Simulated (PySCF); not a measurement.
# C5H7F: core binding energies at several levels of theory, part 3 of 4

PySCF 2.14.0. Atoms count from 0. Earlier steps stand in the parts before.

## (7) Core-electron binding energies: HF, X2C

The job: settings as JSON, then the geometry in Å.

```
{"job": {"kind": "xps", "xc": "HF"}, "charge": 0, "multiplicity": 1}
C     -1.188915     1.161812     0.256548
C     -0.407817     0.095253     0.023769
C     -0.947347    -1.301608    -0.049086
C      1.036060     0.275281    -0.167050
C      1.945949    -0.678637    -0.386292
F      1.442464     1.549031    -0.104512
H     -0.774504     2.169653     0.307807
H     -2.265308     1.043826     0.401637
H     -0.723726    -1.765795    -1.022829
H     -0.500399    -1.943187     0.727213
H     -2.036436    -1.305233     0.089665
H      1.654458    -1.725650    -0.443168
H      2.996826    -0.414433    -0.510372
```

Method: delta-SCF UKS HF, pcX-2 on the ionised atom, pcseg-1 elsewhere, spin-free X2C.

The program printed:

```text
ground state, core basis on atom 0 (C), 150 functions
  cycle   1  E = -292.81217249  |g| = 5.74e-01
  cycle   2  E = -292.88893753  |g| = 3.02e-01
  cycle   3  E = -292.90718775  |g| = 7.78e-02
  cycle   4  E = -292.90904572  |g| = 1.45e-02
  cycle   5  E = -292.90911054  |g| = 3.68e-03
  cycle   6  E = -292.90911697  |g| = 1.31e-03
  cycle   7  E = -292.90911783  |g| = 4.63e-04
  E(ground) = -292.90911783 Eh
hole in C 1s of atom 0
  cycle   1  E = -281.66575004  |g| = 1.49e+00
  cycle   2  E = -281.97559962  |g| = 8.93e-01
  cycle   3  E = -282.24562734  |g| = 1.20e-01
  cycle   4  E = -282.25385098  |g| = 3.62e-02
  cycle   5  E = -282.25520261  |g| = 2.17e-02
  cycle   6  E = -282.25629140  |g| = 1.39e-02
  cycle   7  E = -282.25687369  |g| = 1.03e-02
  cycle   8  E = -282.25740329  |g| = 8.21e-03
  cycle   9  E = -282.25798986  |g| = 6.57e-03
  cycle  10  E = -282.25828046  |g| = 6.33e-03
  cycle  11  E = -282.25846874  |g| = 6.25e-03
  cycle  12  E = -282.25884868  |g| = 6.05e-03
  cycle  13  E = -282.25997413  |g| = 3.45e-03
  cycle  14  E = -282.25998469  |g| = 2.75e-03
  cycle  15  E = -282.26003275  |g| = 2.83e-03
  cycle  16  E = -282.26009543  |g| = 6.12e-04
  cycle  17  E = -282.26009950  |g| = 1.90e-04
  E(ion) = -282.26009950 Eh   <S^2> = 1.0990   hole on atom = 1.000   binding energy = 289.775 eV
ground state, core basis on atom 1 (C), 150 functions
  cycle   1  E = -292.91274109  |g| = 2.96e-02
  cycle   2  E = -292.91284395  |g| = 7.12e-03
  cycle   3  E = -292.91285358  |g| = 4.08e-03
  cycle   4  E = -292.91285747  |g| = 3.81e-04
  E(ground) = -292.91285747 Eh
hole in C 1s of atom 1
  cycle   1  E = -281.65072035  |g| = 1.51e+00
  cycle   2  E = -281.92959931  |g| = 9.20e-01
  cycle   3  E = -282.21149848  |g| = 1.47e-01
  cycle   4  E = -282.22165513  |g| = 4.31e-02
  cycle   5  E = -282.22309986  |g| = 2.37e-02
  cycle   6  E = -282.22453278  |g| = 1.91e-02
  cycle   7  E = -282.22598725  |g| = 1.71e-02
  cycle   8  E = -282.22773975  |g| = 1.61e-02
  cycle   9  E = -282.22983120  |g| = 1.44e-02
  cycle  10  E = -282.23180304  |g| = 1.28e-02
  cycle  11  E = -282.23288359  |g| = 1.23e-02
  cycle  12  E = -282.23390930  |g| = 1.04e-02
  cycle  13  E = -282.23544433  |g| = 4.93e-03
  cycle  14  E = -282.23543692  |g| = 4.06e-03
  cycle  15  E = -282.23543381  |g| = 2.91e-03
  cycle  16  E = -282.23550854  |g| = 7.27e-04
  cycle  17  E = -282.23551060  |g| = 3.06e-04
  E(ion) = -282.23551060 Eh   <S^2> = 1.3577   hole on atom = 1.000   binding energy = 290.545 eV
ground state, core basis on atom 2 (C), 150 functions
  cycle   1  E = -292.90719050  |g| = 2.54e-02
  cycle   2  E = -292.90725820  |g| = 6.16e-03
  cycle   3  E = -292.90726651  |g| = 3.05e-03
  cycle   4  E = -292.90726875  |g| = 4.75e-04
  E(ground) = -292.90726875 Eh
hole in C 1s of atom 2
  cycle   1  E = -281.66483795  |g| = 1.49e+00
  cycle   2  E = -282.02800551  |g| = 7.37e-01
  cycle   3  E = -282.20604621  |g| = 1.05e-01
  cycle   4  E = -282.21072648  |g| = 2.76e-02
  cycle   5  E = -282.21128375  |g| = 1.59e-02
  cycle   6  E = -282.21172845  |g| = 8.78e-03
  cycle   7  E = -282.21191721  |g| = 3.71e-03
  cycle   8  E = -282.21194929  |g| = 2.14e-03
  cycle   9  E = -282.21196492  |g| = 1.91e-03
  cycle  10  E = -282.21197593  |g| = 1.92e-03
  cycle  11  E = -282.21196746  |g| = 1.89e-03
  cycle  12  E = -282.21191146  |g| = 1.64e-03
  cycle  13  E = -282.21189147  |g| = 1.48e-03
  cycle  14  E = -282.21188591  |g| = 1.27e-03
  cycle  15  E = -282.21189065  |g| = 7.72e-04
  cycle  16  E = -282.21189381  |g| = 3.00e-04
  E(ion) = -282.21189381 Eh   <S^2> = 0.7886   hole on atom = 1.000   binding energy = 291.036 eV
ground state, core basis on atom 3 (C), 150 functions
  cycle   1  E = -292.91651525  |g| = 3.85e-02
  cycle   2  E = -292.91676780  |g| = 9.55e-03
  cycle   3  E = -292.91679048  |g| = 4.86e-03
  cycle   4  E = -292.91679608  |g| = 8.66e-04
  cycle   5  E = -292.91679649  |g| = 3.73e-04
  E(ground) = -292.91679649 Eh
hole in C 1s of atom 3
  cycle   1  E = -281.58143094  |g| = 1.50e+00
  cycle   2  E = -281.84586708  |g| = 9.52e-01
  cycle   3  E = -282.13490267  |g| = 1.61e-01
  cycle   4  E = -282.14659329  |g| = 4.84e-02
  cycle   5  E = -282.14843704  |g| = 2.72e-02
  cycle   6  E = -282.15021906  |g| = 2.24e-02
  cycle   7  E = -282.15212279  |g| = 2.05e-02
  cycle   8  E = -282.15459103  |g| = 1.96e-02
  cycle   9  E = -282.15762060  |g| = 1.74e-02
  cycle  10  E = -282.16085328  |g| = 1.35e-02
  cycle  11  E = -282.16121036  |g| = 1.45e-02
  cycle  12  E = -282.16252152  |g| = 1.06e-02
  cycle  13  E = -282.16365159  |g| = 3.58e-03
  cycle  14  E = -282.16362338  |g| = 3.21e-03
  cycle  15  E = -282.16369554  |g| = 1.06e-03
  cycle  16  E = -282.16369473  |g| = 8.69e-04
  cycle  17  E = -282.16369692  |g| = 4.74e-04
  E(ion) = -282.16369692 Eh   <S^2> = 1.3986   hole on atom = 1.000   binding energy = 292.607 eV
ground state, core basis on atom 4 (C), 150 functions
  cycle   1  E = -292.90967729  |g| = 2.73e-02
  cycle   2  E = -292.90976184  |g| = 7.80e-03
  cycle   3  E = -292.90977529  |g| = 3.83e-03
  cycle   4  E = -292.90977884  |g| = 6.46e-04
  cycle   5  E = -292.90977909  |g| = 2.57e-04
  E(ground) = -292.90977909 Eh
hole in C 1s of atom 4
  cycle   1  E = -281.67226628  |g| = 1.49e+00
  cycle   2  E = -282.00125207  |g| = 8.56e-01
  cycle   3  E = -282.24533969  |g| = 1.18e-01
  cycle   4  E = -282.25273473  |g| = 3.61e-02
  cycle   5  E = -282.25387685  |g| = 2.07e-02
  cycle   6  E = -282.25479101  |g| = 1.19e-02
  cycle   7  E = -282.25514422  |g| = 7.92e-03
  cycle   8  E = -282.25540739  |g| = 5.74e-03
  cycle   9  E = -282.25563237  |g| = 4.03e-03
  cycle  10  E = -282.25572533  |g| = 3.55e-03
  cycle  11  E = -282.25581089  |g| = 3.37e-03
  cycle  12  E = -282.25595598  |g| = 3.05e-03
  cycle  13  E = -282.25615212  |g| = 2.49e-03
  cycle  14  E = -282.25633947  |g| = 1.37e-03
  cycle  15  E = -282.25633073  |g| = 8.23e-04
  cycle  16  E = -282.25634169  |g| = 2.83e-04
  E(ion) = -282.25634169 Eh   <S^2> = 0.9392   hole on atom = 1.000   binding energy = 289.895 eV
ground state, core basis on atom 5 (F), 150 functions
  cycle   1  E = -292.96331487  |g| = 4.21e-02
  cycle   2  E = -292.96346495  |g| = 9.63e-03
  cycle   3  E = -292.96348094  |g| = 5.05e-03
  cycle   4  E = -292.96348596  |g| = 6.11e-04
  cycle   5  E = -292.96348619  |g| = 1.76e-04
  E(ground) = -292.96348619 Eh
hole in F 1s of atom 5
  cycle   1  E = -266.63479735  |g| = 2.56e+00
  cycle   2  E = -267.30108617  |g| = 1.17e+00
  cycle   3  E = -267.52844465  |g| = 8.90e-02
  cycle   4  E = -267.53077098  |g| = 2.50e-02
  cycle   5  E = -267.53109322  |g| = 1.13e-02
  cycle   6  E = -267.53120375  |g| = 3.74e-03
  cycle   7  E = -267.53121818  |g| = 1.34e-03
  cycle   8  E = -267.53122245  |g| = 1.06e-03
  cycle   9  E = -267.53122637  |g| = 1.07e-03
  cycle  10  E = -267.53122497  |g| = 1.05e-03
  cycle  11  E = -267.53121032  |g| = 8.63e-04
  cycle  12  E = -267.53119747  |g| = 5.94e-04
  cycle  13  E = -267.53119624  |g| = 5.11e-04
  cycle  14  E = -267.53119746  |g| = 3.98e-04
  E(ion) = -267.53119746 Eh   <S^2> = 0.7618   hole on atom = 1.000   binding energy = 692.048 eV
```

Wall time 29 s (1 thread of Arm Neoverse V1, shared host); peak memory 0.52 GiB.

The holes in one table. −ε is the ground-state orbital energy:

```
     hole  stands for                      environment          ΔSCF (eV)  −ε (eV)   ⟨S²⟩
C1s on C0          C0             terminal =CH2 carbon  289.77 (doubtful)    306.0  1.099
C1s on C1          C1  fully substituted alkene carbon  290.55 (doubtful)    306.5  1.358
C1s on C2          C2            allylic methyl carbon             291.04    305.9  0.789
C1s on C3          C3  fully substituted alkene carbon  292.61 (doubtful)    308.5  1.399
C1s on C4          C4             terminal =CH2 carbon  289.89 (doubtful)    305.8  0.939
F1s on F5          F5                 vinylic fluorine             692.05    716.4  0.762
```

Doubtful: the ion did not converge, its hole moved, or its ⟨S²⟩ is well above 0.75.

## (8) Core holes by ΔSCF: SCAN, X2C

The job, as its differences from that of step 7:

```diff
@@ -1,2 +1,2 @@
-{"job": {"kind": "xps", "xc": "HF"}, "charge": 0, "multiplicity": 1}
+{"job": {"kind": "xps", "basis": "pcX-1"}, "charge": 0, "multiplicity": 1}
 C     -1.188915     1.161812     0.256548
```

With the program's defaults for keys left out, this is: delta-SCF UKS SCAN, pcX-1 on the ionised atom, pcseg-1 elsewhere, spin-free X2C.

The program printed:

```text
ground state, core basis on atom 0 (C), 129 functions
  cycle   1  E = -294.45051187  |g| = 5.55e-01
  cycle   2  E = -294.39823252  |g| = 7.40e-01
  cycle   3  E = -294.51662670  |g| = 1.35e-01
  cycle   4  E = -294.52102711  |g| = 3.86e-02
  cycle   5  E = -294.52136232  |g| = 1.93e-02
  cycle   6  E = -294.52144566  |g| = 4.55e-03
  cycle   7  E = -294.52144763  |g| = 2.94e-03
  cycle   8  E = -294.52145016  |g| = 8.51e-04
  cycle   9  E = -294.52145100  |g| = 4.20e-04
  E(ground) = -294.52662676 Eh
hole in C 1s of atom 0
  cycle   1  E = -283.27591914  |g| = 1.51e+00
  cycle   2  E = -282.15983185  |g| = 1.96e+00
  cycle   3  E = -283.66873372  |g| = 5.83e-01
  cycle   4  E = -283.75425380  |g| = 4.03e-01
  cycle   5  E = -283.84800360  |g| = 1.65e-01
  cycle   6  E = -283.86293793  |g| = 4.63e-02
  cycle   7  E = -283.86393789  |g| = 1.20e-02
  cycle   8  E = -283.86401917  |g| = 8.53e-03
  cycle   9  E = -283.86408186  |g| = 3.69e-03
  cycle  10  E = -283.86410915  |g| = 2.85e-03
  cycle  11  E = -283.86412842  |g| = 1.91e-03
  cycle  12  E = -283.86414959  |g| = 1.12e-03
  cycle  13  E = -283.86415370  |g| = 5.95e-04
  cycle  14  E = -283.86415545  |g| = 2.74e-04
  E(ion) = -283.86878369 Eh   <S^2> = 0.8028   hole on atom = 1.000   binding energy = 290.015 eV
ground state, core basis on atom 1 (C), 129 functions
  cycle   1  E = -294.52177577  |g| = 5.91e-02
  cycle   2  E = -294.51803898  |g| = 1.28e-01
  cycle   3  E = -294.52260388  |g| = 1.29e-02
  cycle   4  E = -294.52263812  |g| = 7.44e-03
  cycle   5  E = -294.52265074  |g| = 2.64e-03
  cycle   6  E = -294.52265286  |g| = 6.98e-04
  cycle   7  E = -294.52265144  |g| = 2.40e-04
  E(ground) = -294.52812420 Eh
hole in C 1s of atom 1
  cycle   1  E = -283.25292913  |g| = 1.52e+00
  cycle   2  E = -282.22595208  |g| = 2.04e+00
  cycle   3  E = -283.70844271  |g| = 5.10e-01
  cycle   4  E = -283.77378782  |g| = 3.20e-01
  cycle   5  E = -283.81687879  |g| = 1.30e-01
  cycle   6  E = -283.82399262  |g| = 6.82e-02
  cycle   7  E = -283.82676061  |g| = 1.49e-02
  cycle   8  E = -283.82702713  |g| = 9.54e-03
  cycle   9  E = -283.82730543  |g| = 7.94e-03
  cycle  10  E = -283.82753662  |g| = 7.88e-03
  cycle  11  E = -283.82775989  |g| = 6.02e-03
  cycle  12  E = -283.82804065  |g| = 4.52e-03
  cycle  13  E = -283.82804421  |g| = 2.11e-03
  cycle  14  E = -283.82805791  |g| = 1.34e-03
  cycle  15  E = -283.82806304  |g| = 6.28e-04
  cycle  16  E = -283.82806355  |g| = 2.39e-04
  E(ion) = -283.83243230 Eh   <S^2> = 0.9117   hole on atom = 1.000   binding energy = 291.045 eV
ground state, core basis on atom 2 (C), 129 functions
  cycle   1  E = -294.52046421  |g| = 4.12e-02
  cycle   2  E = -294.51991243  |g| = 6.05e-02
  cycle   3  E = -294.52078362  |g| = 1.41e-02
  cycle   4  E = -294.52083163  |g| = 5.58e-03
  cycle   5  E = -294.52084034  |g| = 2.09e-03
  cycle   6  E = -294.52084086  |g| = 2.19e-04
  E(ground) = -294.52617355 Eh
hole in C 1s of atom 2
  cycle   1  E = -283.27024225  |g| = 1.50e+00
  cycle   2  E = -282.65848526  |g| = 1.75e+00
  cycle   3  E = -283.74034054  |g| = 4.22e-01
  cycle   4  E = -283.75192570  |g| = 3.57e-01
  cycle   5  E = -283.82009473  |g| = 7.41e-02
  cycle   6  E = -283.82228432  |g| = 4.54e-02
  cycle   7  E = -283.82336945  |g| = 1.25e-02
  cycle   8  E = -283.82345464  |g| = 3.90e-03
  cycle   9  E = -283.82346907  |g| = 1.86e-03
  cycle  10  E = -283.82347303  |g| = 1.28e-03
  cycle  11  E = -283.82347822  |g| = 1.04e-03
  cycle  12  E = -283.82348346  |g| = 9.79e-04
  cycle  13  E = -283.82348730  |g| = 9.10e-04
  cycle  14  E = -283.82349550  |g| = 8.83e-04
  cycle  15  E = -283.82350394  |g| = 8.75e-04
  cycle  16  E = -283.82351222  |g| = 8.37e-04
  cycle  17  E = -283.82352224  |g| = 7.98e-04
  cycle  18  E = -283.82353484  |g| = 7.99e-04
  cycle  19  E = -283.82354549  |g| = 9.98e-04
  cycle  20  E = -283.82354380  |g| = 4.96e-04
  E(ion) = -283.82823044 Eh   <S^2> = 0.7805   hole on atom = 1.000   binding energy = 291.106 eV
ground state, core basis on atom 3 (C), 129 functions
  cycle   1  E = -294.52075734  |g| = 4.38e-02
  cycle   2  E = -294.52023348  |g| = 6.24e-02
  cycle   3  E = -294.52112455  |g| = 1.18e-02
  cycle   4  E = -294.52115118  |g| = 7.15e-03
  cycle   5  E = -294.52116413  |g| = 1.99e-03
  cycle   6  E = -294.52116614  |g| = 4.73e-04
  E(ground) = -294.52682411 Eh
hole in C 1s of atom 3
  cycle   1  E = -283.18710025  |g| = 1.51e+00
  cycle   2  E = -281.33753244  |g| = 2.34e+00
  cycle   3  E = -283.54769097  |g| = 6.62e-01
  cycle   4  E = -283.68781244  |g| = 4.13e-01
  cycle   5  E = -283.74597013  |g| = 1.34e-01
  cycle   6  E = -283.74810290  |g| = 9.88e-02
  cycle   7  E = -283.75447187  |g| = 2.75e-02
  cycle   8  E = -283.75505018  |g| = 1.15e-02
  cycle   9  E = -283.75528757  |g| = 8.65e-03
  cycle  10  E = -283.75547385  |g| = 7.30e-03
  cycle  11  E = -283.75564389  |g| = 3.86e-03
  cycle  12  E = -283.75574730  |g| = 2.17e-03
  cycle  13  E = -283.75576649  |g| = 1.32e-03
  cycle  14  E = -283.75577154  |g| = 6.84e-04
  cycle  15  E = -283.75577313  |g| = 2.70e-04
  E(ion) = -283.76085125 Eh   <S^2> = 0.9177   hole on atom = 1.000   binding energy = 292.957 eV
ground state, core basis on atom 4 (C), 129 functions
  cycle   1  E = -294.52110036  |g| = 5.09e-02
  cycle   2  E = -294.51873948  |g| = 1.05e-01
  cycle   3  E = -294.52166103  |g| = 1.22e-02
  cycle   4  E = -294.52169114  |g| = 7.45e-03
  cycle   5  E = -294.52170157  |g| = 2.24e-03
  cycle   6  E = -294.52170332  |g| = 6.29e-04
  cycle   7  E = -294.52170272  |g| = 1.73e-04
  E(ground) = -294.52758883 Eh
hole in C 1s of atom 4
  cycle   1  E = -283.28061620  |g| = 1.51e+00
  cycle   2  E = -282.31068116  |g| = 1.91e+00
  cycle   3  E = -283.68032989  |g| = 5.72e-01
  cycle   4  E = -283.76294607  |g| = 3.99e-01
  cycle   5  E = -283.85273621  |g| = 1.22e-01
  cycle   6  E = -283.86028242  |g| = 4.69e-02
  cycle   7  E = -283.86135221  |g| = 8.33e-03
  cycle   8  E = -283.86137695  |g| = 6.76e-03
  cycle   9  E = -283.86140548  |g| = 2.46e-03
  cycle  10  E = -283.86141239  |g| = 1.72e-03
  cycle  11  E = -283.86141593  |g| = 8.78e-04
  cycle  12  E = -283.86141892  |g| = 6.02e-04
  cycle  13  E = -283.86141974  |g| = 3.11e-04
  E(ion) = -283.86679339 Eh   <S^2> = 0.7808   hole on atom = 1.000   binding energy = 290.095 eV
ground state, core basis on atom 5 (F), 129 functions
  cycle   1  E = -294.51861811  |g| = 4.43e-02
  cycle   2  E = -294.51737541  |g| = 7.10e-02
  cycle   3  E = -294.51880891  |g| = 2.07e-02
  cycle   4  E = -294.51891904  |g| = 7.27e-03
  cycle   5  E = -294.51892926  |g| = 2.18e-03
  cycle   6  E = -294.51892934  |g| = 2.49e-04
  E(ground) = -294.52608395 Eh
hole in F 1s of atom 5
  cycle   1  E = -268.16149727  |g| = 2.57e+00
  cycle   2  E = -267.81233170  |g| = 2.24e+00
  cycle   3  E = -268.82036252  |g| = 6.54e-01
  cycle   4  E = -268.88998224  |g| = 5.19e-01
  cycle   5  E = -269.03450064  |g| = 1.14e-01
  cycle   6  E = -269.04024597  |g| = 7.17e-02
  cycle   7  E = -269.04314983  |g| = 2.23e-02
  cycle   8  E = -269.04339301  |g| = 6.62e-03
  cycle   9  E = -269.04341958  |g| = 2.17e-03
  cycle  10  E = -269.04342631  |g| = 1.30e-03
  cycle  11  E = -269.04343112  |g| = 1.26e-03
  cycle  12  E = -269.04342661  |g| = 1.23e-03
  cycle  13  E = -269.04339993  |g| = 9.67e-04
  cycle  14  E = -269.04338938  |g| = 7.74e-04
  cycle  15  E = -269.04338511  |g| = 5.62e-04
  cycle  16  E = -269.04338322  |g| = 3.14e-04
  E(ion) = -269.05619283 Eh   <S^2> = 0.7595   hole on atom = 1.000   binding energy = 693.071 eV
```

Wall time 38 s (1 thread of Arm Neoverse V1, shared host); peak memory 0.52 GiB.

The holes in one table. −ε is the ground-state orbital energy:

```
     hole  stands for                      environment          ΔSCF (eV)  −ε (eV)   ⟨S²⟩
C1s on C0          C0             terminal =CH2 carbon             290.01    273.6  0.803
C1s on C1          C1  fully substituted alkene carbon  291.04 (doubtful)    274.3  0.912
C1s on C2          C2            allylic methyl carbon             291.11    273.8  0.780
C1s on C3          C3  fully substituted alkene carbon  292.96 (doubtful)    276.0  0.918
C1s on C4          C4             terminal =CH2 carbon             290.10    273.5  0.781
F1s on F5          F5                 vinylic fluorine             693.07    666.7  0.760
```

Doubtful: the ion did not converge, its hole moved, or its ⟨S²⟩ is well above 0.75.

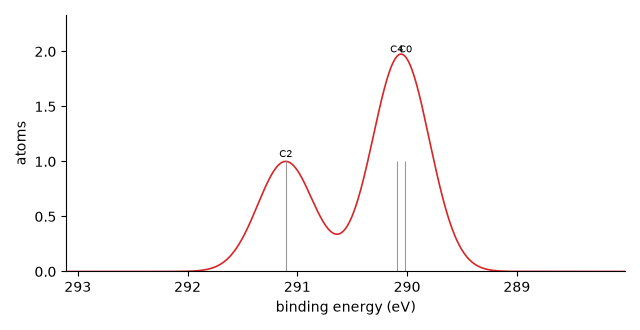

The C1s photoelectron lines, weighted by the number of atoms. Only 3 of the 5 C atoms are covered by sound results. Lines are broadened to a width of 0.60 eV (Gaussian).

(Continued in part 4 of 4.)
